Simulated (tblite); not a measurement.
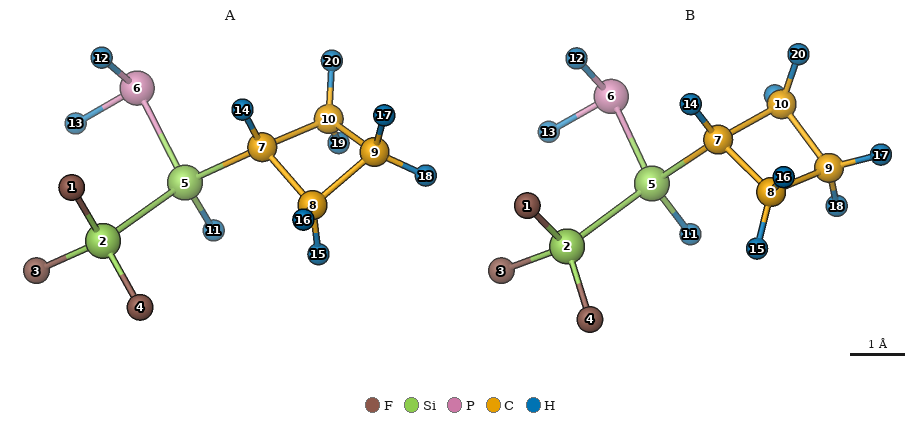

Two geometries of C$_{4}$H$_{10}$F$_{3}$PSi$_{2}$, drawn at one scale. One is the start of a relaxation, the other its converged end. Style: ball-and-stick. Shown from a free direction.

Method: GFN2-xTB geometry optimisation, gas phase (tblite). 

Question: Which geometry has the lower energy?

Answer: Structure B is the relaxed one. After 115 geometry steps the energy has fallen by 36.0 kJ/mol. The atom that moves furthest after the best rigid fit is H18 (1.46 Å). By element the largest moves are H 1.46 Å, C 0.57 Å, P 0.37 Å, F 0.35 Å, Si 0.16 Å. Among the contacts that change: P6–H13 1.421 → 1.387 Å, Si2–F3 1.624 → 1.592 Å, Si2–Si5 2.319 → 2.289 Å, P6–H12 1.412 → 1.389 Å. Among the angles between lasting bonds that change: F4–Si2–Si5 110.5° → 118.5°, F1–Si2–F4 108.8° → 102.0°, F1–Si2–F3 108.2° → 101.7°. Among other motions, torsion angles change about C8–C9 by about 45°, C7–C8 by about 45°, C9–C10 by about 45°.

Run time: the GFN2-xTB geometry optimisation behind this (20 atoms in its input) took 2.3 s (wall time) on one thread of Arm Neoverse N1, with a peak memory of 0.18 GiB. The host was shared with other jobs.
